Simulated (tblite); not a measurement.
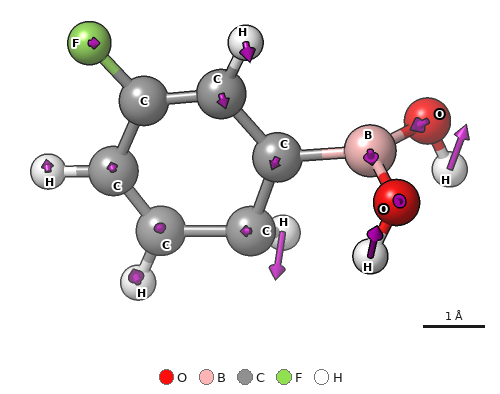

A relaxation of C$_{6}$H$_{6}$BFO$_{2}$ (charge +1, multiplicity 2). The starting structure is drawn; purple arrows show the displacements, at their true length. The two geometries are superimposed by the best rigid fit.

A ball-and-stick model, seen at a tilt.

All numbers below come from GFN2-xTB geometry optimisation, gas phase in tblite 0.8.0. 

Question: What happened in the run?

Answer: After 112 geometry steps the energy has fallen by 76.6 kcal/mol. The atom that moves furthest after the best rigid fit is an H atom (0.95 Å). Largest moves by element: H 0.95 Å, O 0.42 Å, B 0.35 Å, C 0.28 Å, F 0.22 Å. Some distances before and after: B–O 1.489 → 1.316 Å, B–O 1.448 → 1.305 Å, C–C 1.505 → 1.393 Å, C–C 1.490 → 1.382 Å. Bond angles that change, for instance: B–O–H 107.4° → 129.1°, B–O–H 106.6° → 122.7°, C–C–H 108.6° → 122.7°. Groups turn about B–O by about 75°, B–O by about 55°. Cost: 0.64 s on 1 thread of Arm Neoverse V2, on a shared host.
